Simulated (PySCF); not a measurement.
# isopropyldifluoroborane (C3H7BF2): core binding energies at several levels of theory, part 2 of 3

PySCF 2.14.0. Atoms count from 0. Earlier steps stand in the parts before.

### Step 6. X-ray photoelectron lines: PBE, X2C

Job settings and geometry (Å):

```
{"job": {"kind": "xps", "xc": "PBE"}, "charge": 0, "multiplicity": 1}
C     -1.010537    -0.919381     0.335489
C      0.038767    -0.065746    -0.391541
C      1.411644    -0.145040     0.266770
B     -0.501265     1.396969    -0.528229
F      0.095777     2.438557     0.025417
F     -1.612680     1.656829    -1.197318
H     -0.693351    -1.973145     0.385894
H     -1.986889    -0.884500    -0.170436
H     -1.156947    -0.573974     1.372245
H      0.111070    -0.449611    -1.427691
H      1.382289     0.242826     1.297427
H      1.770789    -1.185320     0.314678
H      2.163418     0.443679    -0.280540
```

Level: delta-SCF UKS PBE, pcX-2 on the ionised atom, pcseg-1 elsewhere, spin-free X2C.

The log of the run:

```text
ground state, core basis on atom 0 (C), 150 functions
  cycle   1  E = -342.87206770  |g| = 6.73e-01
  cycle   2  E = -342.70762728  |g| = 1.14e+00
  cycle   3  E = -342.97038016  |g| = 7.09e-02
  cycle   4  E = -342.97119848  |g| = 3.90e-02
  cycle   5  E = -342.97150288  |g| = 7.63e-03
  cycle   6  E = -342.97151525  |g| = 1.96e-03
  cycle   7  E = -342.97151650  |g| = 8.08e-04
  cycle   8  E = -342.97151586  |g| = 2.28e-04
  E(ground) = -342.97198045 Eh
hole in C 1s of atom 0
  cycle   1  E = -331.76070280  |g| = 1.52e+00
  cycle   2  E = -330.89974207  |g| = 1.97e+00
  cycle   3  E = -332.26638517  |g| = 3.31e-01
  cycle   4  E = -332.30508621  |g| = 1.30e-01
  cycle   5  E = -332.31067874  |g| = 5.71e-02
  cycle   6  E = -332.31177613  |g| = 1.50e-02
  cycle   7  E = -332.31185875  |g| = 4.45e-03
  cycle   8  E = -332.31186667  |g| = 1.76e-03
  cycle   9  E = -332.31186743  |g| = 6.75e-04
  cycle  10  E = -332.31186755  |g| = 1.59e-04
  E(ion) = -332.31231026 Eh   <S^2> = 0.7607   hole on atom = 1.000   binding energy = 290.064 eV
ground state, core basis on atom 1 (C), 150 functions
  cycle   1  E = -342.97234082  |g| = 7.25e-02
  cycle   2  E = -342.97226628  |g| = 2.30e-02
  cycle   3  E = -342.97216033  |g| = 3.20e-02
  cycle   4  E = -342.97238597  |g| = 3.36e-03
  cycle   5  E = -342.97238883  |g| = 4.02e-04
  E(ground) = -342.97279181 Eh
hole in C 1s of atom 1
  cycle   1  E = -331.76070959  |g| = 1.53e+00
  cycle   2  E = -330.68660720  |g| = 2.13e+00
  cycle   3  E = -332.25318503  |g| = 4.09e-01
  cycle   4  E = -332.29230156  |g| = 2.83e-01
  cycle   5  E = -332.31683967  |g| = 5.76e-02
  cycle   6  E = -332.31807920  |g| = 9.36e-03
  cycle   7  E = -332.31811583  |g| = 3.89e-03
  cycle   8  E = -332.31812196  |g| = 1.51e-03
  cycle   9  E = -332.31812176  |g| = 6.73e-04
  cycle  10  E = -332.31812295  |g| = 1.45e-04
  E(ion) = -332.31851700 Eh   <S^2> = 0.7603   hole on atom = 1.000   binding energy = 289.918 eV
ground state, core basis on atom 3 (B), 150 functions
  cycle   1  E = -342.97511851  |g| = 6.17e-02
  cycle   2  E = -342.97495815  |g| = 4.12e-02
  cycle   3  E = -342.97512858  |g| = 2.98e-02
  cycle   4  E = -342.97527973  |g| = 5.56e-03
  cycle   5  E = -342.97528377  |g| = 1.31e-03
  cycle   6  E = -342.97528425  |g| = 2.11e-04
  E(ground) = -342.97524875 Eh
hole in B 1s of atom 3
  cycle   1  E = -335.30497555  |g| = 1.18e+00
  cycle   2  E = -333.22490867  |g| = 2.12e+00
  cycle   3  E = -335.54140559  |g| = 4.99e-01
  cycle   4  E = -335.65244489  |g| = 2.68e-01
  cycle   5  E = -335.68159639  |g| = 1.26e-01
  cycle   6  E = -335.68634126  |g| = 6.21e-02
  cycle   7  E = -335.68790292  |g| = 1.03e-02
  cycle   8  E = -335.68792278  |g| = 7.95e-03
  cycle   9  E = -335.68794346  |g| = 1.70e-03
  cycle  10  E = -335.68794540  |g| = 5.65e-04
  cycle  11  E = -335.68794608  |g| = 2.52e-04
  E(ion) = -335.68788905 Eh   <S^2> = 0.7687   hole on atom = 1.000   binding energy = 198.299 eV
ground state, core basis on atom 4 (F), 150 functions
  cycle   1  E = -343.02198248  |g| = 1.41e-01
  cycle   2  E = -343.02108230  |g| = 9.03e-02
  cycle   3  E = -343.02087264  |g| = 9.79e-02
  cycle   4  E = -343.02229133  |g| = 5.75e-03
  cycle   5  E = -343.02229815  |g| = 1.01e-03
  cycle   6  E = -343.02229717  |g| = 3.91e-04
  E(ground) = -343.02231733 Eh
hole in F 1s of atom 4
  cycle   1  E = -316.68948352  |g| = 2.61e+00
  cycle   2  E = -316.41297369  |g| = 2.36e+00
  cycle   3  E = -317.48718310  |g| = 5.28e-01
  cycle   4  E = -317.48158345  |g| = 5.40e-01
  cycle   5  E = -317.58057045  |g| = 7.04e-02
  cycle   6  E = -317.58208695  |g| = 3.84e-02
  cycle   7  E = -317.58281080  |g| = 4.24e-03
  cycle   8  E = -317.58281883  |g| = 1.55e-03
  cycle   9  E = -317.58282015  |g| = 4.18e-04
  E(ion) = -317.58274794 Eh   <S^2> = 0.7539   hole on atom = 1.000   binding energy = 692.246 eV
```

It took 19 s on 1 thread of Arm Neoverse V1, shared host; peak memory 0.54 GiB.

The holes in one table. −ε is the ground-state orbital energy:

| hole | stands for | environment | ΔSCF (eV) | −ε (eV) | ⟨S²⟩ |
| --- | --- | --- | --- | --- | --- |
| C1s on C0 | C0, C2 | methyl carbon | 290.06 | 269.2 | 0.761 |
| C1s on C1 | C1 | sp3 CH bonded to B | 289.92 | 269.2 | 0.760 |
| B1s on B3 | B3 | boron bonded to C, 2 F | 198.30 | 179.4 | 0.769 |
| F1s on F4 | F4, F5 | fluorine bonded to B | 692.25 | 660.9 | 0.754 |

Each hole run stands for the others of its class of like atoms.

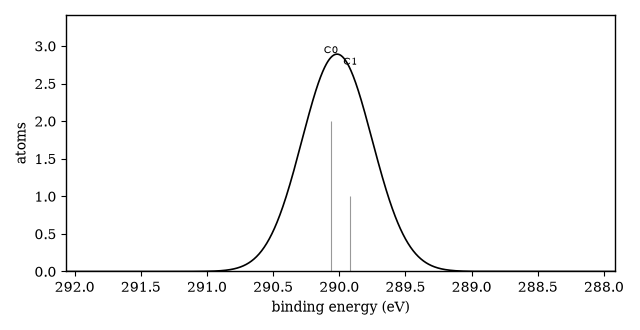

The C1s photoelectron lines, weighted by the number of atoms. Lines are broadened to a width of 0.60 eV (Gaussian).

### Step 7. Core holes by ΔSCF: HF, X2C

The job, as its differences from that of step 6:

```diff
@@ -1,2 +1,2 @@
-{"job": {"kind": "xps", "xc": "PBE"}, "charge": 0, "multiplicity": 1}
+{"job": {"kind": "xps", "xc": "HF"}, "charge": 0, "multiplicity": 1}
 C     -1.010537    -0.919381     0.335489
```

With the program's defaults for keys left out, this is: delta-SCF UKS HF, pcX-2 on the ionised atom, pcseg-1 elsewhere, spin-free X2C.

The log of the run:

```text
ground state, core basis on atom 0 (C), 150 functions
  cycle   1  E = -341.42870582  |g| = 6.15e-01
  cycle   2  E = -341.50484642  |g| = 3.16e-01
  cycle   3  E = -341.52190360  |g| = 6.41e-02
  cycle   4  E = -341.52310032  |g| = 9.88e-03
  cycle   5  E = -341.52313710  |g| = 2.12e-03
  cycle   6  E = -341.52313977  |g| = 6.12e-04
  cycle   7  E = -341.52313996  |g| = 1.83e-04
  E(ground) = -341.52313996 Eh
hole in C 1s of atom 0
  cycle   1  E = -330.28518569  |g| = 1.49e+00
  cycle   2  E = -330.64349001  |g| = 7.54e-01
  cycle   3  E = -330.82908402  |g| = 1.01e-01
  cycle   4  E = -330.83346509  |g| = 2.15e-02
  cycle   5  E = -330.83405021  |g| = 1.41e-02
  cycle   6  E = -330.83445051  |g| = 7.19e-03
  cycle   7  E = -330.83457926  |g| = 2.21e-03
  cycle   8  E = -330.83458850  |g| = 8.17e-04
  cycle   9  E = -330.83458917  |g| = 2.66e-04
  E(ion) = -330.83458917 Eh   <S^2> = 0.7872   hole on atom = 1.000   binding energy = 290.850 eV
ground state, core basis on atom 1 (C), 150 functions
  cycle   1  E = -341.52606689  |g| = 2.74e-02
  cycle   2  E = -341.52614840  |g| = 4.16e-03
  cycle   3  E = -341.52615254  |g| = 1.74e-03
  cycle   4  E = -341.52615329  |g| = 2.96e-04
  E(ground) = -341.52615329 Eh
hole in C 1s of atom 1
  cycle   1  E = -330.29416100  |g| = 1.50e+00
  cycle   2  E = -330.63687878  |g| = 7.92e-01
  cycle   3  E = -330.84316355  |g| = 1.14e-01
  cycle   4  E = -330.84850819  |g| = 2.58e-02
  cycle   5  E = -330.84901190  |g| = 1.57e-02
  cycle   6  E = -330.84937101  |g| = 8.56e-03
  cycle   7  E = -330.84955196  |g| = 2.60e-03
  cycle   8  E = -330.84956736  |g| = 8.07e-04
  cycle   9  E = -330.84956837  |g| = 3.37e-04
  E(ion) = -330.84956837 Eh   <S^2> = 0.7839   hole on atom = 1.000   binding energy = 290.525 eV
ground state, core basis on atom 3 (B), 150 functions
  cycle   1  E = -341.52831915  |g| = 3.77e-02
  cycle   2  E = -341.52853855  |g| = 9.29e-03
  cycle   3  E = -341.52855366  |g| = 3.80e-03
  cycle   4  E = -341.52855664  |g| = 5.29e-04
  cycle   5  E = -341.52855675  |g| = 2.11e-04
  E(ground) = -341.52855675 Eh
hole in B 1s of atom 3
  cycle   1  E = -333.82279794  |g| = 1.15e+00
  cycle   2  E = -334.09813315  |g| = 4.61e-01
  cycle   3  E = -334.16922321  |g| = 1.59e-01
  cycle   4  E = -334.17783707  |g| = 3.12e-02
  cycle   5  E = -334.17843961  |g| = 1.23e-02
  cycle   6  E = -334.17865429  |g| = 5.68e-03
  cycle   7  E = -334.17870498  |g| = 2.76e-03
  cycle   8  E = -334.17871744  |g| = 1.12e-03
  cycle   9  E = -334.17871991  |g| = 3.57e-04
  E(ion) = -334.17871991 Eh   <S^2> = 0.7682   hole on atom = 1.000   binding energy = 199.999 eV
ground state, core basis on atom 4 (F), 150 functions
  cycle   1  E = -341.57841338  |g| = 3.89e-02
  cycle   2  E = -341.57850496  |g| = 9.11e-03
  cycle   3  E = -341.57851472  |g| = 4.59e-03
  cycle   4  E = -341.57851776  |g| = 4.84e-04
  E(ground) = -341.57851776 Eh
hole in F 1s of atom 4
  cycle   1  E = -315.24657763  |g| = 2.56e+00
  cycle   2  E = -315.91446371  |g| = 1.13e+00
  cycle   3  E = -316.11848845  |g| = 8.23e-02
  cycle   4  E = -316.12012190  |g| = 2.19e-02
  cycle   5  E = -316.12032334  |g| = 1.12e-02
  cycle   6  E = -316.12039290  |g| = 3.06e-03
  cycle   7  E = -316.12039913  |g| = 7.33e-04
  cycle   8  E = -316.12039953  |g| = 2.70e-04
  E(ion) = -316.12039953 Eh   <S^2> = 0.7603   hole on atom = 1.000   binding energy = 692.751 eV
```

Wall time 18 s (1 thread of Arm Neoverse V1, shared host); peak memory 0.56 GiB.

Binding energies by hole, beside the orbital energy of the ground state; the difference holds orbital relaxation and, for a density functional, its self-interaction error:

| hole | stands for | environment | ΔSCF (eV) | −ε (eV) | ⟨S²⟩ |
| --- | --- | --- | --- | --- | --- |
| C1s on C0 | C0, C2 | methyl carbon | 290.85 | 305.8 | 0.787 |
| C1s on C1 | C1 | sp3 CH bonded to B | 290.52 | 305.6 | 0.784 |
| B1s on B3 | B3 | boron bonded to C, 2 F | 200.00 | 209.7 | 0.768 |
| F1s on F4 | F4, F5 | fluorine bonded to B | 692.75 | 716.5 | 0.760 |

Each hole run stands for the others of its class of like atoms.

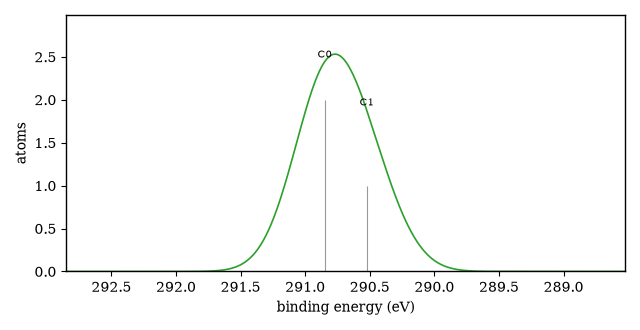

The C1s photoelectron lines, weighted by the number of atoms. Lines are broadened to a width of 0.60 eV (Gaussian).

### Step 8. Core holes by ΔSCF: SCAN, X2C

The job, as its differences from that of step 7:

```diff
@@ -1,2 +1,2 @@
-{"job": {"kind": "xps", "xc": "HF"}, "charge": 0, "multiplicity": 1}
+{"job": {"kind": "xps", "basis": "pcX-1"}, "charge": 0, "multiplicity": 1}
 C     -1.010537    -0.919381     0.335489
```

Method: delta-SCF UKS SCAN, pcX-1 on the ionised atom, pcseg-1 elsewhere, spin-free X2C.

The log of the run:

```text
ground state, core basis on atom 0 (C), 129 functions
  cycle   1  E = -343.13921142  |g| = 6.84e-01
  cycle   2  E = -343.03407471  |g| = 1.03e+00
  cycle   3  E = -343.23266710  |g| = 8.68e-02
  cycle   4  E = -343.23403258  |g| = 3.36e-02
  cycle   5  E = -343.23427562  |g| = 6.67e-03
  cycle   6  E = -343.23428620  |g| = 2.00e-03
  cycle   7  E = -343.23428583  |g| = 1.02e-03
  cycle   8  E = -343.23428719  |g| = 3.19e-04
  E(ground) = -343.23248330 Eh
hole in C 1s of atom 0
  cycle   1  E = -331.98946777  |g| = 1.50e+00
  cycle   2  E = -331.45454144  |g| = 1.71e+00
  cycle   3  E = -332.50488279  |g| = 3.16e-01
  cycle   4  E = -332.54069800  |g| = 9.19e-02
  cycle   5  E = -332.54303384  |g| = 5.18e-02
  cycle   6  E = -332.54389481  |g| = 1.31e-02
  cycle   7  E = -332.54396053  |g| = 4.59e-03
  cycle   8  E = -332.54397176  |g| = 2.17e-03
  cycle   9  E = -332.54397406  |g| = 1.23e-03
  cycle  10  E = -332.54397490  |g| = 4.27e-04
  E(ion) = -332.54158419 Eh   <S^2> = 0.7678   hole on atom = 1.000   binding energy = 290.914 eV
ground state, core basis on atom 1 (C), 129 functions
  cycle   1  E = -343.23435097  |g| = 4.59e-02
  cycle   2  E = -343.23402972  |g| = 5.64e-02
  cycle   3  E = -343.23482087  |g| = 3.54e-03
  cycle   4  E = -343.23482193  |g| = 2.82e-03
  cycle   5  E = -343.23482357  |g| = 6.85e-04
  cycle   6  E = -343.23482417  |g| = 9.64e-05
  E(ground) = -343.23316495 Eh
hole in C 1s of atom 1
  cycle   1  E = -331.99052951  |g| = 1.51e+00
  cycle   2  E = -331.29842644  |g| = 1.85e+00
  cycle   3  E = -332.49494533  |g| = 3.88e-01
  cycle   4  E = -332.53709627  |g| = 2.18e-01
  cycle   5  E = -332.55109201  |g| = 5.11e-02
  cycle   6  E = -332.55198579  |g| = 8.48e-03
  cycle   7  E = -332.55202237  |g| = 4.31e-03
  cycle   8  E = -332.55203159  |g| = 2.16e-03
  cycle   9  E = -332.55203438  |g| = 1.36e-03
  cycle  10  E = -332.55203543  |g| = 4.22e-04
  E(ion) = -332.54947686 Eh   <S^2> = 0.7674   hole on atom = 1.000   binding energy = 290.718 eV
ground state, core basis on atom 3 (B), 129 functions
  cycle   1  E = -343.23425768  |g| = 3.29e-02
  cycle   2  E = -343.23411288  |g| = 3.62e-02
  cycle   3  E = -343.23443075  |g| = 7.29e-03
  cycle   4  E = -343.23443986  |g| = 3.79e-03
  cycle   5  E = -343.23444183  |g| = 2.87e-04
  E(ground) = -343.23364819 Eh
hole in B 1s of atom 3
  cycle   1  E = -335.53545785  |g| = 1.16e+00
  cycle   2  E = -333.83032294  |g| = 1.89e+00
  cycle   3  E = -335.76583210  |g| = 4.82e-01
  cycle   4  E = -335.88334616  |g| = 2.12e-01
  cycle   5  E = -335.90108580  |g| = 1.07e-01
  cycle   6  E = -335.90475599  |g| = 5.03e-02
  cycle   7  E = -335.90569301  |g| = 1.11e-02
  cycle   8  E = -335.90570403  |g| = 1.09e-02
  cycle   9  E = -335.90574520  |g| = 2.15e-03
  cycle  10  E = -335.90574778  |g| = 8.36e-04
  cycle  11  E = -335.90574841  |g| = 4.33e-04
  E(ion) = -335.90809589 Eh   <S^2> = 0.7720   hole on atom = 1.000   binding energy = 199.338 eV
ground state, core basis on atom 4 (F), 129 functions
  cycle   1  E = -343.23150690  |g| = 3.73e-02
  cycle   2  E = -343.23148094  |g| = 2.48e-02
  cycle   3  E = -343.23152558  |g| = 1.64e-02
  cycle   4  E = -343.23155772  |g| = 2.93e-03
  cycle   5  E = -343.23156117  |g| = 5.21e-04
  cycle   6  E = -343.23156110  |g| = 1.72e-04
  E(ground) = -343.23263923 Eh
hole in F 1s of atom 4
  cycle   1  E = -316.87130959  |g| = 2.57e+00
  cycle   2  E = -316.83672621  |g| = 2.07e+00
  cycle   3  E = -317.67454589  |g| = 4.23e-01
  cycle   4  E = -317.68330636  |g| = 3.84e-01
  cycle   5  E = -317.73191612  |g| = 4.57e-02
  cycle   6  E = -317.73249899  |g| = 2.41e-02
  cycle   7  E = -317.73280134  |g| = 2.55e-03
  cycle   8  E = -317.73280269  |g| = 1.25e-03
  cycle   9  E = -317.73280400  |g| = 3.59e-04
  E(ion) = -317.74015136 Eh   <S^2> = 0.7560   hole on atom = 1.000   binding energy = 693.686 eV
```

Wall time 25 s (1 thread of Arm Neoverse V1, shared host); peak memory 0.48 GiB.

Binding energies by hole, beside the orbital energy of the ground state; the difference holds orbital relaxation and, for a density functional, its self-interaction error:

| hole | stands for | environment | ΔSCF (eV) | −ε (eV) | ⟨S²⟩ |
| --- | --- | --- | --- | --- | --- |
| C1s on C0 | C0, C2 | methyl carbon | 290.91 | 273.6 | 0.768 |
| C1s on C1 | C1 | sp3 CH bonded to B | 290.72 | 273.6 | 0.767 |
| B1s on B3 | B3 | boron bonded to C, 2 F | 199.34 | 182.6 | 0.772 |
| F1s on F4 | F4, F5 | fluorine bonded to B | 693.69 | 666.8 | 0.756 |

Each hole run stands for the others of its class of like atoms.

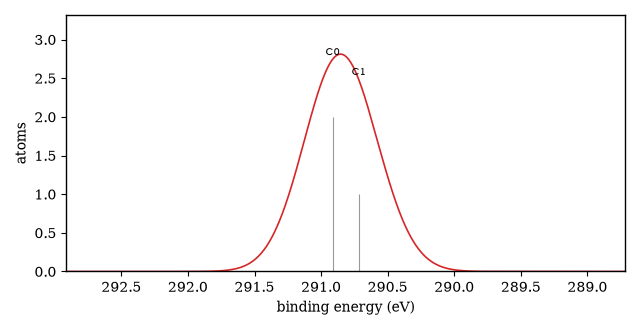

The C1s photoelectron lines, weighted by the number of atoms. Lines are broadened to a width of 0.60 eV (Gaussian).

### Step 9. Core holes by ΔSCF: SCAN, X2C

The job, as its differences from that of step 8:

```diff
@@ -1,2 +1,2 @@
-{"job": {"kind": "xps", "basis": "pcX-1"}, "charge": 0, "multiplicity": 1}
+{"job": {"kind": "xps", "basis": "def2-TZVP"}, "charge": 0, "multiplicity": 1}
 C     -1.010537    -0.919381     0.335489
```

Level: delta-SCF UKS SCAN, def2-TZVP on the ionised atom, pcseg-1 elsewhere, spin-free X2C.

The log of the run:

```text
ground state, core basis on atom 0 (C), 136 functions
  cycle   1  E = -343.15508542  |g| = 6.89e-01
  cycle   2  E = -343.04664322  |g| = 1.04e+00
  cycle   3  E = -343.25096507  |g| = 8.48e-02
  cycle   4  E = -343.25225763  |g| = 3.28e-02
  cycle   5  E = -343.25249159  |g| = 7.45e-03
  cycle   6  E = -343.25250318  |g| = 2.13e-03
  cycle   7  E = -343.25250340  |g| = 1.02e-03
  cycle   8  E = -343.25250365  |g| = 3.37e-04
  E(ground) = -343.25112953 Eh
hole in C 1s of atom 0
  cycle   1  E = -332.00630512  |g| = 1.47e+00
  cycle   2  E = -331.49896446  |g| = 1.58e+00
  cycle   3  E = -332.49365341  |g| = 3.55e-01
  cycle   4  E = -332.54460688  |g| = 9.35e-02
  cycle   5  E = -332.54740629  |g| = 4.27e-02
  cycle   6  E = -332.54798571  |g| = 1.34e-02
  cycle   7  E = -332.54805838  |g| = 4.55e-03
  cycle   8  E = -332.54806896  |g| = 2.25e-03
  cycle   9  E = -332.54807166  |g| = 1.29e-03
  cycle  10  E = -332.54807185  |g| = 4.20e-04
  E(ion) = -332.54574824 Eh   <S^2> = 0.7668   hole on atom = 1.000   binding energy = 291.308 eV
ground state, core basis on atom 1 (C), 136 functions
  cycle   1  E = -343.25339647  |g| = 2.16e-02
  cycle   2  E = -343.25334773  |g| = 2.49e-02
  cycle   3  E = -343.25350389  |g| = 2.57e-03
  cycle   4  E = -343.25350499  |g| = 1.26e-03
  cycle   5  E = -343.25350480  |g| = 5.51e-04
  cycle   6  E = -343.25350521  |g| = 9.67e-05
  E(ground) = -343.25229405 Eh
hole in C 1s of atom 1
  cycle   1  E = -332.00806865  |g| = 1.48e+00
  cycle   2  E = -331.32907185  |g| = 1.73e+00
  cycle   3  E = -332.48266987  |g| = 4.27e-01
  cycle   4  E = -332.54166071  |g| = 2.19e-01
  cycle   5  E = -332.55602819  |g| = 4.29e-02
  cycle   6  E = -332.55670389  |g| = 8.67e-03
  cycle   7  E = -332.55674142  |g| = 4.27e-03
  cycle   8  E = -332.55675153  |g| = 2.45e-03
  cycle   9  E = -332.55675482  |g| = 1.38e-03
  cycle  10  E = -332.55675622  |g| = 4.26e-04
  E(ion) = -332.55417990 Eh   <S^2> = 0.7667   hole on atom = 1.000   binding energy = 291.111 eV
ground state, core basis on atom 3 (B), 136 functions
  cycle   1  E = -343.25674145  |g| = 4.08e-02
  cycle   2  E = -343.25649130  |g| = 5.55e-02
  cycle   3  E = -343.25702561  |g| = 8.69e-03
  cycle   4  E = -343.25703759  |g| = 2.27e-03
  cycle   5  E = -343.25703741  |g| = 6.71e-04
  cycle   6  E = -343.25703744  |g| = 1.83e-04
  E(ground) = -343.25627152 Eh
hole in B 1s of atom 3
  cycle   1  E = -335.55838565  |g| = 1.14e+00
  cycle   2  E = -333.89827110  |g| = 1.77e+00
  cycle   3  E = -335.76128003  |g| = 5.13e-01
  cycle   4  E = -335.89997405  |g| = 1.97e-01
  cycle   5  E = -335.91586167  |g| = 1.00e-01
  cycle   6  E = -335.91910793  |g| = 5.62e-02
  cycle   7  E = -335.92027347  |g| = 1.04e-02
  cycle   8  E = -335.92029758  |g| = 8.49e-03
  cycle   9  E = -335.92032162  |g| = 2.03e-03
  cycle  10  E = -335.92032504  |g| = 8.57e-04
  cycle  11  E = -335.92032572  |g| = 4.27e-04
  E(ion) = -335.92320983 Eh   <S^2> = 0.7674   hole on atom = 1.000   binding energy = 199.543 eV
ground state, core basis on atom 4 (F), 136 functions
  cycle   1  E = -343.29143591  |g| = 7.19e-02
  cycle   2  E = -343.29003694  |g| = 1.19e-01
  cycle   3  E = -343.29197664  |g| = 1.10e-02
  cycle   4  E = -343.29199495  |g| = 2.84e-03
  cycle   5  E = -343.29199744  |g| = 8.06e-04
  cycle   6  E = -343.29199527  |g| = 1.31e-04
  E(ground) = -343.29242541 Eh
hole in F 1s of atom 4
  cycle   1  E = -316.92566608  |g| = 2.46e+00
  cycle   2  E = -316.92758196  |g| = 1.83e+00
  cycle   3  E = -317.70502455  |g| = 4.56e-01
  cycle   4  E = -317.73081384  |g| = 3.64e-01
  cycle   5  E = -317.77410333  |g| = 4.77e-02
  cycle   6  E = -317.77470499  |g| = 2.53e-02
  cycle   7  E = -317.77503266  |g| = 2.45e-03
  cycle   8  E = -317.77503560  |g| = 1.28e-03
  cycle   9  E = -317.77503553  |g| = 3.85e-04
  E(ion) = -317.78243837 Eh   <S^2> = 0.7559   hole on atom = 1.000   binding energy = 694.162 eV
```

It took 28 s on 1 thread of Arm Neoverse V1, shared host; peak memory 0.48 GiB.

The holes in one table. −ε is the ground-state orbital energy:

| hole | stands for | environment | ΔSCF (eV) | −ε (eV) | ⟨S²⟩ |
| --- | --- | --- | --- | --- | --- |
| C1s on C0 | C0, C2 | methyl carbon | 291.31 | 273.6 | 0.767 |
| C1s on C1 | C1 | sp3 CH bonded to B | 291.11 | 273.6 | 0.767 |
| B1s on B3 | B3 | boron bonded to C, 2 F | 199.54 | 182.6 | 0.767 |
| F1s on F4 | F4, F5 | fluorine bonded to B | 694.16 | 667.1 | 0.756 |

Each hole run stands for the others of its class of like atoms.

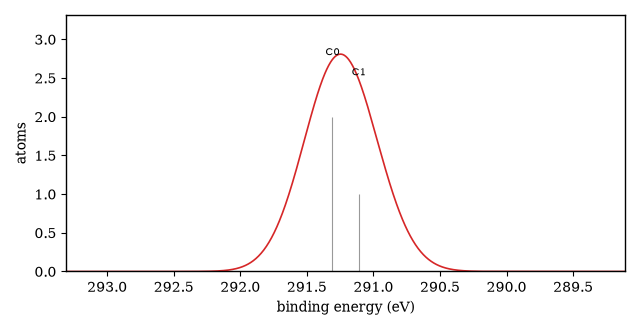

The C1s photoelectron lines, weighted by the number of atoms. Lines are broadened to a width of 0.60 eV (Gaussian).

[end of part 2 of 3]
